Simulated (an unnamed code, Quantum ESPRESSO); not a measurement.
# Charging Y2COS MXene, 1 layer, part 2 of 4

Wanted: the capacitance of Y2COS MXene, 1 layer by the effective screening medium.

Quantum ESPRESSO 7.5; plane-wave DFT, PBE, GBRV ultrasoft pseudopotentials; geometry by the unnamed code with PAW datasets.

So far: The structure; Geometry from the unnamed code.

### 3. Self-consistent run: charge -0.0314 e

ESM with bc3 puts vacuum below and a metal electrode at the cell's upper end, z = c/2, which holds the counter charge and sets the zero of potential. tot_charge counts missing electrons, so a negative value adds electrons. The energies and forces that the log prints for charged cells are not used here.

Level of this step: plane-wave DFT, PBE, GBRV ultrasoft pseudopotentials (Quantum ESPRESSO 7.5).

q0.in reads:

```
&control
  prefix = 'q0'
  outdir = './out'
  pseudo_dir = './pseudo'
  calculation = 'scf'
  tprnfor = .true.
/
&system
  ibrav = 0
  nat = 5
  ntyp = 4
  ecutwfc = 40
  ecutrho = 200
  occupations = 'smearing'
  smearing = 'fd'
  degauss = 0.004
  assume_isolated = 'esm'
  esm_bc = 'bc3'
  tot_charge = -0.0314
/
&electrons
  conv_thr = 1e-08
  mixing_beta = 0.4
  electron_maxstep = 120
  mixing_mode = 'local-TF'
/
ATOMIC_SPECIES
  S   32.0600  s_pbe_v1.4.uspp.F.UPF
  Y   88.9058  y_pbe_v1.4.uspp.F.UPF
  C   12.0110  c_pbe_v1.2.uspp.F.UPF
  O   15.9990  o_pbe_v1.2.uspp.F.UPF
CELL_PARAMETERS angstrom
  3.63491353208823 -0.00000000000000 0.00000000000000
  -1.81745676604411 3.14792745934823 0.00000000000000
  0.00000000000000 0.00000000000000 21.89722030950000
ATOMIC_POSITIONS crystal
  S   0.333333333333 0.666666666667 0.012116312413
  Y   0.666666666667 0.333333333333 0.086126471290
  C   -0.000000000000 -0.000000000000 0.148944127513
  Y   0.333333333333 0.666666666667 0.230937707956
  O   0.666666666667 0.333333333333 0.261891069127
K_POINTS automatic
  24 24 1 0 0 0
```

Run with:

```sh
$ OMP_NUM_THREADS=1 mpirun -n 4 pw.x -nk 4 -in q0.in > q0.out
```

Output:

```text
Program PWSCF v.7.5 starts
[citation notice left out]

     Parallel version (MPI & OpenMP), running on       4 processor cores
     Number of MPI processes:                 4
     Threads/MPI process:                     1

     MPI processes distributed on     1 nodes
[...]
Current dimensions of program PWSCF are:
     Max number of different atomic species (ntypx) = 10
     Max number of k-points (npk) =  40000
     Max angular momentum in pseudopotentials (lmaxx) =  4
     Message from routine setup:
     using ibrav=0 with symmetry is DISCOURAGED, use correct ibrav instead

     K-points division:     npool     =       4
     Subspace diagonalization in iterative solution of the eigenvalue problem:
     a serial algorithm will be used

     G-vector sticks info
     --------------------
     sticks:   dense  smooth     PW     G-vecs:    dense   smooth      PW
     Sum         649     511    163                80851    57677    9589

     Using Slab Decomposition

     bravais-lattice index     =            0
     lattice parameter (alat)  =       6.8690  a.u.
     unit-cell volume          =    1690.8473 (a.u.)^3
     number of atoms/cell      =            5
     number of atomic types    =            4
     number of electrons       =        38.03
     number of Kohn-Sham states=           23
     kinetic-energy cutoff     =      40.0000  Ry
     charge density cutoff     =     200.0000  Ry
     scf convergence threshold =      1.0E-08
     mixing beta               =       0.4000
     number of iterations used =            8  local-TF  mixing
     Exchange-correlation= SLA  PW   PBE  PBE
                           (   1   4   3   4   0   0   0)

     Effective Screening Medium Method
     =================================
     Boundary Conditions: Vacuum-Slab-Metal
     total charge in unit cell        =  -0.0314
     grid points for fit at edges     =        4

     celldm(1)=   6.868991  celldm(2)=   0.000000  celldm(3)=   0.000000
     celldm(4)=   0.000000  celldm(5)=   0.000000  celldm(6)=   0.000000

     crystal axes: (cart. coord. in units of alat)
               a(1) = (   1.000000  -0.000000   0.000000 )
               a(2) = (  -0.500000   0.866025   0.000000 )
               a(3) = (   0.000000   0.000000   6.024138 )

     reciprocal axes: (cart. coord. in units 2 pi/alat)
               b(1) = (  1.000000  0.577350 -0.000000 )
               b(2) = (  0.000000  1.154701 -0.000000 )
               b(3) = ( -0.000000 -0.000000  0.165999 )

     PseudoPot. # 1 for S  read from file:
     ./pseudo/s_pbe_v1.4.uspp.F.UPF
     Pseudo is Ultrasoft + core correction, Zval =  6.0
     Generated by new atomic code, or converted to UPF format
     Using radial grid of  907 points,  6 beta functions with:
                l(1) =   0
                l(2) =   0
                l(3) =   1
                l(4) =   1
                l(5) =   2
                l(6) =   2
     Q(r) pseudized with  8 coefficients,  rinner =    1.300   1.300   1.300
                                                       1.300   1.300

     PseudoPot. # 2 for Y  read from file:
     ./pseudo/y_pbe_v1.4.uspp.F.UPF
     Pseudo is Ultrasoft + core correction, Zval = 11.0
     Generated by new atomic code, or converted to UPF format
     Using radial grid of  885 points,  6 beta functions with:
                l(1) =   0
                l(2) =   0
                l(3) =   1
                l(4) =   1
                l(5) =   2
                l(6) =   2
     Q(r) pseudized with  8 coefficients,  rinner =    1.200   1.200   1.200
                                                       1.200   1.200

     PseudoPot. # 3 for C  read from file:
     ./pseudo/c_pbe_v1.2.uspp.F.UPF
     Pseudo is Ultrasoft + core correction, Zval =  4.0
     Generated by new atomic code, or converted to UPF format
     Using radial grid of  721 points,  4 beta functions with:
                l(1) =   0
                l(2) =   0
                l(3) =   1
                l(4) =   1
     Q(r) pseudized with  8 coefficients,  rinner =    1.100   1.100   1.100

     PseudoPot. # 4 for O  read from file:
     ./pseudo/o_pbe_v1.2.uspp.F.UPF
     Pseudo is Ultrasoft + core correction, Zval =  6.0
     Generated by new atomic code, or converted to UPF format
     Using radial grid of  737 points,  5 beta functions with:
                l(1) =   0
                l(2) =   0
                l(3) =   1
                l(4) =   1
                l(5) =   2
     Q(r) pseudized with  8 coefficients,  rinner =    0.900   0.900   0.900
                                                       0.900   0.900

     atomic species   valence    mass     pseudopotential
     S                 6.00    32.06000     S ( 1.00)
     Y                11.00    88.90580     Y ( 1.00)
     C                 4.00    12.01100     C ( 1.00)
     O                 6.00    15.99900     O ( 1.00)

      6 Sym. Ops. (no inversion) found

   Cartesian axes

     site n.     atom                  positions (alat units)
         1        S      tau(   1) = (  -0.0000000   0.5773503   0.0729903  )
         2        Y      tau(   2) = (   0.5000000   0.2886751   0.5188377  )
         3        C      tau(   3) = (   0.0000000   0.0000000   0.8972600  )
         4        Y      tau(   4) = (  -0.0000000   0.5773503   1.3912006  )
         5        O      tau(   5) = (   0.5000000   0.2886751   1.5776679  )

     number of k points=    61  Fermi-Dirac smearing, width (Ry)=  0.0040
                       cart. coord. in units 2pi/alat
        k(    1) = (   0.0000000   0.0000000   0.0000000), wk =   0.0034722
        k(    2) = (   0.0000000   0.0481125   0.0000000), wk =   0.0208333
        k(    3) = (   0.0000000   0.0962250   0.0000000), wk =   0.0208333
        k(    4) = (   0.0000000   0.1443376   0.0000000), wk =   0.0208333
        k(    5) = (   0.0000000   0.1924501   0.0000000), wk =   0.0208333
        k(    6) = (   0.0000000   0.2405626   0.0000000), wk =   0.0208333
        k(    7) = (   0.0000000   0.2886751   0.0000000), wk =   0.0208333
        k(    8) = (   0.0000000   0.3367877   0.0000000), wk =   0.0208333
        k(    9) = (   0.0000000   0.3849002   0.0000000), wk =   0.0208333
        k(   10) = (   0.0000000   0.4330127   0.0000000), wk =   0.0208333
[...]
k(   61) = (   0.3333333   0.5773503   0.0000000), wk =   0.0069444

     Dense  grid:    80851 G-vectors     FFT dimensions: (  32,  32, 192)

     Smooth grid:    57677 G-vectors     FFT dimensions: (  27,  27, 180)

[...]
total energy              =    -253.83942851 Ry
     estimated scf accuracy    <       0.09516281 Ry

     iteration #  6     ecut=    40.00 Ry     beta= 0.40
[...]
total energy              =    -253.83888963 Ry
     estimated scf accuracy    <       0.04172035 Ry

     iteration #  7     ecut=    40.00 Ry     beta= 0.40
[...]
total energy              =    -253.83541587 Ry
     estimated scf accuracy    <       0.02687764 Ry

     iteration #  8     ecut=    40.00 Ry     beta= 0.40
[...]
c_bands:  1 eigenvalues not converged
     c_bands:  1 eigenvalues not converged
     c_bands:  1 eigenvalues not converged
     c_bands:  1 eigenvalues not converged
[...]
total energy              =    -253.84199410 Ry
     estimated scf accuracy    <       0.01190069 Ry

     iteration #  9     ecut=    40.00 Ry     beta= 0.40
[...]
c_bands:  1 eigenvalues not converged
     c_bands:  1 eigenvalues not converged
[...]
total energy              =    -253.83570608 Ry
     estimated scf accuracy    <       0.01743788 Ry

     iteration # 10     ecut=    40.00 Ry     beta= 0.40
[...]
total energy              =    -253.83370778 Ry
     estimated scf accuracy    <       0.01266647 Ry

     iteration # 11     ecut=    40.00 Ry     beta= 0.40
[...]
negative rho (up, down):  6.724E-08 0.000E+00

[...]
total energy              =    -253.83315919 Ry
     estimated scf accuracy    <       0.00723056 Ry

     iteration # 12     ecut=    40.00 Ry     beta= 0.40
[...]
negative rho (up, down):  6.892E-06 0.000E+00

[...]
total energy              =    -253.83337860 Ry
     estimated scf accuracy    <       0.00235037 Ry

[... 24 further iterations ...]
     iteration # 37     ecut=    40.00 Ry     beta= 0.40
[...]
negative rho (up, down):  3.181E-04 0.000E+00

[...]
total energy              =    -253.83556569 Ry
     estimated scf accuracy    <       0.00004978 Ry

     iteration # 38     ecut=    40.00 Ry     beta= 0.40
[...]
negative rho (up, down):  3.596E-04 0.000E+00

[...]
total energy              =    -253.83583679 Ry
     estimated scf accuracy    <       0.00001160 Ry

     iteration # 39     ecut=    40.00 Ry     beta= 0.40
[...]
negative rho (up, down):  3.637E-04 0.000E+00

[...]
total energy              =    -253.83591749 Ry
     estimated scf accuracy    <       0.00000276 Ry

     iteration # 40     ecut=    40.00 Ry     beta= 0.40
[...]
negative rho (up, down):  3.819E-04 0.000E+00

[...]
total energy              =    -253.83591148 Ry
     estimated scf accuracy    <       0.00000068 Ry

     iteration # 41     ecut=    40.00 Ry     beta= 0.40
[...]
negative rho (up, down):  3.729E-04 0.000E+00

[...]
total energy              =    -253.83581904 Ry
     estimated scf accuracy    <       0.00000331 Ry

     iteration # 42     ecut=    40.00 Ry     beta= 0.40
[...]
negative rho (up, down):  4.077E-04 0.000E+00

[...]
total energy              =    -253.83587782 Ry
     estimated scf accuracy    <       0.00000028 Ry

     iteration # 43     ecut=    40.00 Ry     beta= 0.40
[...]
negative rho (up, down):  4.003E-04 0.000E+00

[...]
total energy              =    -253.83587661 Ry
     estimated scf accuracy    <       0.00000007 Ry

     iteration # 44     ecut=    40.00 Ry     beta= 0.40
[...]
negative rho (up, down):  4.003E-04 0.000E+00

[...]
total energy              =    -253.83586694 Ry
     estimated scf accuracy    <       0.00000003 Ry

     iteration # 45     ecut=    40.00 Ry     beta= 0.40
[...]
negative rho (up, down):  4.066E-04 0.000E+00

[...]
total energy              =    -253.83586050 Ry
     estimated scf accuracy    <       0.00000004 Ry

     iteration # 46     ecut=    40.00 Ry     beta= 0.40
[...]
negative rho (up, down):  4.025E-04 0.000E+00

[...]
End of self-consistent calculation

          k = 0.0000 0.0000 0.0000 (  7115 PWs)   bands (ev):

   -43.9406 -43.3716 -24.2122 -23.7701 -23.7701 -23.5799 -23.2520 -23.2520
   -19.5423 -14.1222 -11.2779  -6.1494  -6.1494  -5.8843  -5.0146  -3.6151
    -3.6151  -2.8747  -1.9039  -1.9036   0.3730   1.0659   1.3154

          k = 0.0000 0.0481 0.0000 (  7152 PWs)   bands (ev):

   -43.9397 -43.3709 -24.2116 -23.7886 -23.7724 -23.5765 -23.2615 -23.2539
   -19.5256 -14.1103 -11.2752  -6.1705  -6.1348  -5.8528  -5.0008  -3.6924
    -3.6105  -2.8058  -2.0023  -1.9362   0.3954   1.0598   1.3241

          k = 0.0000 0.0962 0.0000 (  7158 PWs)   bands (ev):

   -43.9371 -43.3687 -24.2109 -23.8396 -23.7790 -23.5682 -23.2892 -23.2594
   -19.4780 -14.0759 -11.2668  -6.2105  -6.0920  -5.7820  -4.9638  -3.8525
    -3.5983  -2.6807  -2.2586  -2.0245   0.4617   0.9938   1.3574

          k = 0.0000 0.1443 0.0000 (  7168 PWs)   bands (ev):

   -43.9330 -43.3653 -24.2142 -23.9114 -23.7895 -23.5570 -23.3326 -23.2683
   -19.4058 -14.0221 -11.2511  -6.2439  -6.0236  -5.6988  -4.9166  -4.0102
    -3.5830  -2.7224  -2.4718  -2.1469   0.5643   0.8594   1.4389

          k = 0.0000 0.1925 0.0000 (  7188 PWs)   bands (ev):

   -43.9276 -43.3608 -24.2324 -23.9848 -23.8032 -23.5445 -23.3879 -23.2797
   -19.3178 -13.9541 -11.2258  -6.2623  -5.9346  -5.6143  -4.8774  -4.1316
    -3.5711  -3.0814  -2.4639  -2.2790   0.6180   0.7824   1.5447

          k = 0.0000 0.2406 0.0000 (  7194 PWs)   bands (ev):

   -43.9214 -43.3555 -24.2834 -24.0338 -23.8190 -23.5326 -23.4491 -23.2930
   -19.2230 -13.8780 -11.1887  -6.2675  -5.8309  -5.5318  -4.8556  -4.2412
    -3.5703  -3.4212  -2.5026  -2.3999   0.4745   0.9385   1.6407

[...]
the Fermi energy is    -2.8101 ev

!    total energy              =    -253.83585916 Ry
     estimated scf accuracy    <          7.2E-09 Ry
     smearing contrib. (-TS)   =      -0.00305252 Ry
     internal energy E=F+TS    =    -253.83280665 Ry

     The total energy is F=E-TS. E is the sum of the following terms:
     one-electron contribution =  -10932.08265604 Ry
     hartree contribution      =    5467.41049481 Ry
     xc contribution           =     -74.09276339 Ry
     ewald contribution        =    5284.93211798 Ry

     convergence has been achieved in  46 iterations

     negative rho (up, down):  4.025E-04 0.000E+00

     Forces acting on atoms (cartesian axes, Ry/au):

     atom    1 type  1   force =     0.00000000    0.00000000    0.00001085
     atom    2 type  2   force =     0.00000000    0.00000000   -0.00021336
     atom    3 type  3   force =    -0.00000000   -0.00000000    0.00271913
     atom    4 type  2   force =     0.00000000    0.00000000   -0.01093934
     atom    5 type  4   force =     0.00000000    0.00000000    0.00886290

     Total force =     0.014341     Total SCF correction =     0.000241

[...]
=------------------------------------------------------------------------------=
   JOB DONE.
=------------------------------------------------------------------------------=
[...]
```

Read from the output:

```
Fermi energy                                                   : -2.810 eV
vacuum line at the lower end of the cell, over the Fermi level : 6.789 eV
slope of the potential above                                   : -0.4976 eV/Å
vacuum line at the upper end of the cell, over the Fermi level : 2.809 eV
```

The potential energy, planar mean oscillates, so the rows of the table below give means over windows of 2 Å about each position, cut where the curve ends. Its maxima inside the range that stand out by 2 % of the span (Å: eV): 0.9: -3.02, 2.9: -3.20, 3.9: 0.282, 7.3: 4.42. Its minima: 0.3: -8.27, 1.9: -18.3, 3.2: -4.62, 5.1: -19.2.

Electrostatic potential energy of an electron; zero at the Fermi level. The potential energy, planar mean by z; means over each step:

```csv
z (Å),"potential energy, planar mean (eV)"
-10,6.79
-8,6.79
-6,6.79
-4,6.79
-2,6.68
0,-1.99
2,-9.94
4,-5.37
6,-6.17
8,4.19
10,3.32
```

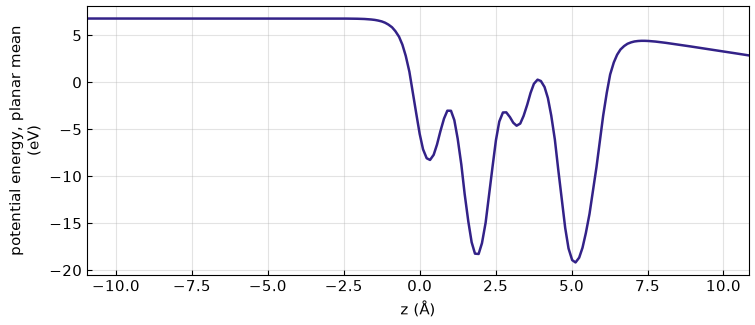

Potential energy, planar mean, plotted against z.

Routines nest. By routine:

```csv
routine,calls
PWSCF,1
electrons,1
c_bands,46
cegterg,736
h_psi,5019
fftw,112218
vloc_psi,5019
sum_band,46
calbec,5819
mix_rho,46
add_vuspsi,5019
h_psi:calbec,5019
s_psi,5019
ffts,5020
```

The run needed 46 iterations to bring the estimated error under 1e-08 Ry.

Inside the slab this potential holds the local part of the pseudopotentials, which can be repulsive at the nuclei; only its value in the vacuum has a meaning of its own.

Gauss's law asks for a slope of 180.95 q/A = -0.497 eV/Å in the gap; the run gives -0.498.

### 4. Self-consistent run: charge -0.0157 e

The charge is stepped; where the run before has converged, its density is the start.

q1.in, as its differences from the input of step 3:

```diff
@@ -1,3 +1,3 @@
 &control
-  prefix = 'q0'
+  prefix = 'q1'
   outdir = './out'
@@ -18,3 +18,3 @@
   esm_bc = 'bc3'
-  tot_charge = -0.0314
+  tot_charge = -0.0157
 /
@@ -25,2 +25,3 @@
   mixing_mode = 'local-TF'
+  startingpot = 'file'
 /
```

Run with:

```sh
$ cp -r out/q0.save out/q1.save
$ OMP_NUM_THREADS=1 mpirun -n 4 pw.x -nk 4 -in q1.in > q1.out
```

Output:

```text
[banner, memory and clock lines left out]
Program PWSCF v.7.5 starts
[...]
Message from routine setup:
[...]
number of electrons       =        38.02
     number of Kohn-Sham states=           23
     kinetic-energy cutoff     =      40.0000  Ry
     charge density cutoff     =     200.0000  Ry
[...]
number of k points=    61  Fermi-Dirac smearing, width (Ry)=  0.0040
[...]
Dense  grid:    80851 G-vectors     FFT dimensions: (  32,  32, 192)
[...]
The initial density is read from file :
[...]
negative rho (up, down):  4.024E-04 0.000E+00
     Starting wfcs are   38 randomized atomic wfcs
[...]
negative rho (up, down):  4.084E-04 0.000E+00
[...]
estimated scf accuracy    <       0.02732099 Ry
[...]
negative rho (up, down):  4.070E-04 0.000E+00
[...]
estimated scf accuracy    <       0.00669517 Ry
[...]
negative rho (up, down):  3.979E-04 0.000E+00
[...]
estimated scf accuracy    <       0.00266537 Ry
[...]
negative rho (up, down):  3.443E-04 0.000E+00
[...]
estimated scf accuracy    <       0.00041666 Ry
[...]
negative rho (up, down):  2.168E-04 0.000E+00
[...]
estimated scf accuracy    <       0.00054714 Ry
[...]
negative rho (up, down):  1.232E-04 0.000E+00
[...]
estimated scf accuracy    <       0.00022719 Ry
[...]
negative rho (up, down):  1.219E-04 0.000E+00
[...]
estimated scf accuracy    <       0.00020489 Ry
[...]
negative rho (up, down):  1.156E-04 0.000E+00
[...]
estimated scf accuracy    <       0.00018431 Ry
[...]
negative rho (up, down):  1.001E-04 0.000E+00
[...]
estimated scf accuracy    <       0.00021745 Ry
[...]
negative rho (up, down):  1.046E-04 0.000E+00
[...]
estimated scf accuracy    <       0.00003508 Ry
[...]
negative rho (up, down):  1.185E-04 0.000E+00
[...]
estimated scf accuracy    <       0.00001402 Ry
[...]
negative rho (up, down):  2.319E-04 0.000E+00
[...]
estimated scf accuracy    <       0.00004423 Ry
[...]
negative rho (up, down):  2.080E-04 0.000E+00
[...]
estimated scf accuracy    <       0.00002517 Ry
[...]
negative rho (up, down):  2.243E-04 0.000E+00
[...]
estimated scf accuracy    <       0.00000849 Ry
[...]
negative rho (up, down):  2.741E-04 0.000E+00
[...]
estimated scf accuracy    <       0.00000824 Ry
[...]
negative rho (up, down):  3.283E-04 0.000E+00
[...]
estimated scf accuracy    <       0.00000056 Ry
[...]
negative rho (up, down):  3.618E-04 0.000E+00
[...]
estimated scf accuracy    <       0.00000101 Ry
[...]
negative rho (up, down):  3.875E-04 0.000E+00
[...]
estimated scf accuracy    <       0.00000248 Ry
[...]
negative rho (up, down):  3.914E-04 0.000E+00
[...]
estimated scf accuracy    <       0.00000038 Ry
[...]
negative rho (up, down):  4.010E-04 0.000E+00
[...]
estimated scf accuracy    <       0.00000020 Ry
[...]
negative rho (up, down):  4.032E-04 0.000E+00
[...]
estimated scf accuracy    <       0.00000010 Ry
[...]
negative rho (up, down):  4.075E-04 0.000E+00
[...]
estimated scf accuracy    <       0.00000009 Ry
[...]
negative rho (up, down):  4.093E-04 0.000E+00
[...]
estimated scf accuracy    <       0.00000008 Ry
[...]
negative rho (up, down):  4.106E-04 0.000E+00
[...]
estimated scf accuracy    <       0.00000002 Ry
[...]
negative rho (up, down):  4.129E-04 0.000E+00
[...]
the Fermi energy is    -3.9624 ev
!    total energy              =    -253.83192281 Ry
     estimated scf accuracy    <          4.1E-09 Ry
     smearing contrib. (-TS)   =      -0.00308570 Ry
     internal energy E=F+TS    =    -253.82883711 Ry
[...]
one-electron contribution =  -10928.93896854 Ry
     hartree contribution      =    5464.26226016 Ry
     xc contribution           =     -74.08424671 Ry
     ewald contribution        =    5284.93211798 Ry
     convergence has been achieved in  25 iterations
     negative rho (up, down):  4.129E-04 0.000E+00
[...]
Total force =     0.007601     Total SCF correction =     0.000185
[...]
```

Read from the output:

| Quantity | Value |
| --- | --- |
| Fermi energy | -3.962 eV |
| vacuum line at the lower end of the cell, over the Fermi level | 6.785 eV |
| slope of the potential above | -0.2488 eV/Å |
| vacuum line at the upper end of the cell, over the Fermi level | 3.962 eV |

The electrode's potential over the Fermi level goes from 2.809 to 3.962 eV, the far face's from 6.789 to 6.785 eV.

(Part 2 of 4 ends here.)

[Logs are printed without paths, hosts, clocks, repeated set-up lines and the standing remarks that a program may print on its own settings, such as how far it seeks lower states.]

[Hosts, paths, dates, database ids (printed as entryN), source tags and the programs' standing remarks are cut or masked in the printed files.]

[Maps of the electrostatic potential energy from the unnamed code leave out the sawtooth potential of an applied field or a dipole correction, so their vacuum need not be flat; planar profiles and work functions include it.]
